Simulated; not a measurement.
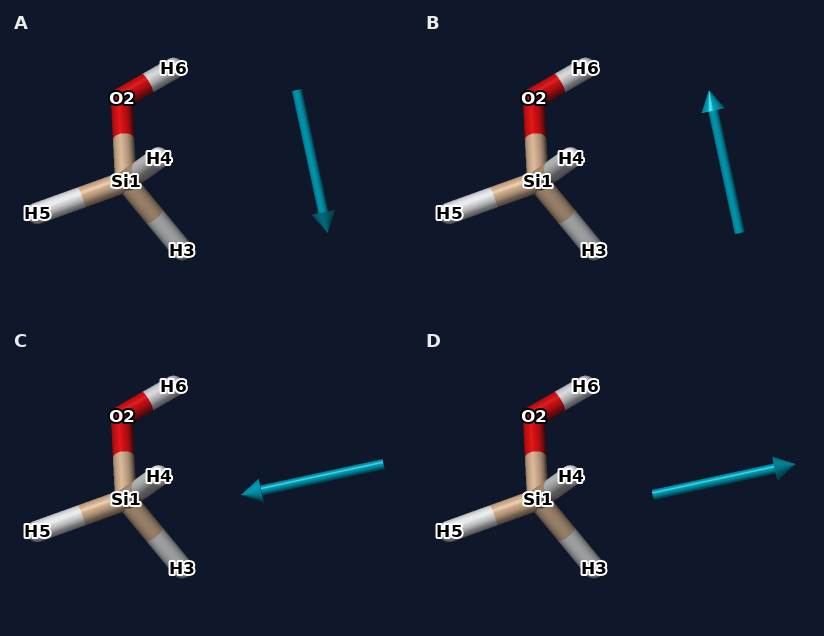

The same molecule four times, each with an arrow. Computed geometry: PBE0-D4/def2-TZVP optimisation. Properties computed with RKS PBE0-D4/def2-TZVP.

> Which arrow points along the dipole moment, from the negative to the positive end?

D. The dipole moment is 1.36 D; it points from the side of H5 to the side of H6 (the outermost atoms at the two ends).

The PBE0-D4/def2-TZVP vibrational analysis behind this (6 atoms in its input) needed 10 s on 4 threads of Arm Neoverse V2. The host was shared, so the time is rough. The program was a development build.
